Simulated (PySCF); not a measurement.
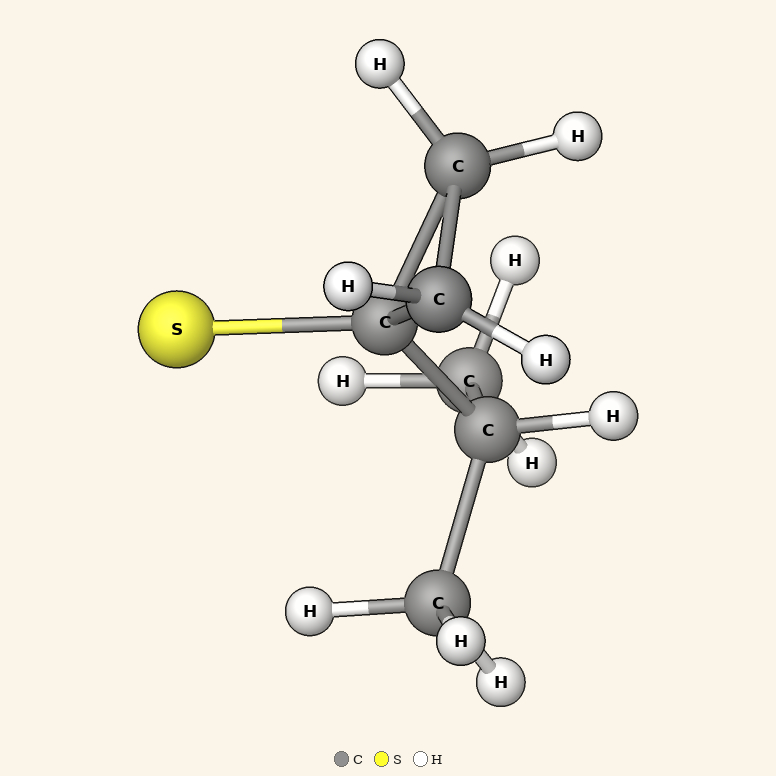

State: charge −1, singlet. Computed geometry: GFN2-xTB optimisation. No frequency run is at hand to confirm it as a minimum. Method: PBE0/def2-SVPD, gas phase (PySCF 2.14.0).

Estimate the mean static polarisability.

113.5 bohr³.

Give the HOMO energy (Kohn–Sham orbital) at this level.

−0.08 eV.

The TDDFT PBE0/def2-SVPD run behind this (18 atoms in its input) took 2.9 min of wall time on one thread of Intel Xeon at 2.5 GHz, with a peak memory of 1 GiB. The host was shared with other jobs, which can slow a run.
